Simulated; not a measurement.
## 1T-PbSSe monolayer: gap against applied field, fitted and tested on a withheld row

System: 1T-PbSSe monolayer, 1 Se, 1 Pb and 1 S in the cell. Cell as run: a = 3.878, b = 3.878, c = 21.236 Å, angles 90.0, 90.0, 120.0°, 3 atoms. From the study “1T-PbSSe monolayer in a perpendicular field”.

Method: plane-wave DFT, PBE-D3(BJ), built-in PAW; response to a field along the normal, atoms held. The program's warnings: xc potential rough in thin density. Semilocal functionals give gaps that are too small, and excitons are not included. The field series itself is without spin-orbit coupling.

The smaller of the gaps on the path and on the k-mesh, counted as 0 under 0.03 eV.

Results; the value marked ? is withheld:

| applied field (V/Å) | gap (eV) |
| --- | --- |
| -0.05 | 0.1844 |
| 0 | ? |
| 0.05 | 0.1887 |
| 0.1 | 0.1908 |
| 0.2 | 0.1951 |
| 0.3 | 0.1993 |

**Question.** What gap should the row at applied field = 0 V/Å hold? Fit a suitable law to the other rows.

**Law.** A field shifts band edges to first order where they sit on different layers and to second order through mixing, so the gap is fitted as a parabola in the field. In symbols, E_g = c0 + c1 F + c2 F², with gap in eV.

**Fit.** Least squares on 5 rows gives c0 = 0.186547, c1 = 0.042914 and c2 = -0.0012739.

| applied field (V/Å) | computed | fit | computed − fit |
| --- | --- | --- | --- |
| -0.05 | 0.1844 | 0.18440 | 0.00000 |
| 0.05 | 0.1887 | 0.18869 | 0.00001 |
| 0.1 | 0.1908 | 0.19083 | -0.00003 |
| 0.2 | 0.1951 | 0.19508 | 0.00002 |
| 0.3 | 0.1993 | 0.19931 | -0.00001 |

The linear term is 0.0429 eV per V/Å and the quadratic one -0.00127 eV per (V/Å)².

**Prediction.** At applied field = 0 V/Å the law predicts 0.18655 eV. The computed value is 0.1865 eV, within one unit of its last digit of the prediction. The row lies between fitted rows, so this is an interpolation. The miss is of the size of the rounding of the printed values.

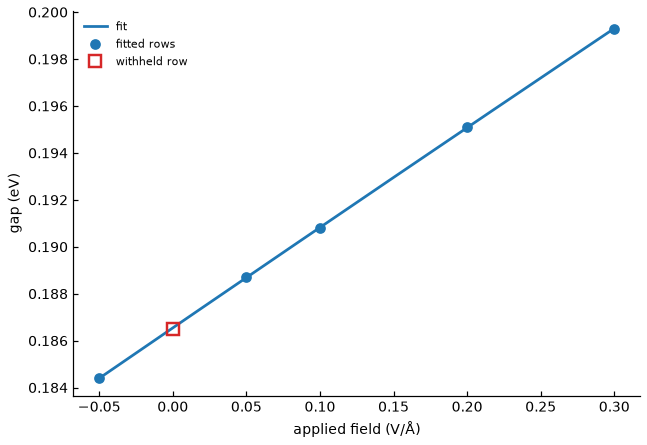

The rows, the fitted law and the withheld row.

Wall times in the study that this comes from, which may hold more runs than are used here (PBE-D3(BJ), PbSeS, 3 atoms, k-mesh 18×18×1, cutoff 420 eV), all on 2 threads of Arm Neoverse V1, shared host:

| run | runs | wall time |
| --- | --- | --- |
| SCF, bands and DOS | 2 | 29 to 30 s each |
| SCF and bands | 4 | 20 s each |

[Hosts, paths, dates, database ids (printed as entryN), source tags and the programs' standing remarks are cut or masked in the printed files.]

[Maps of the electrostatic potential energy from the program leave out the sawtooth potential of an applied field or a dipole correction, so their vacuum need not be flat; planar profiles and work functions include it.]
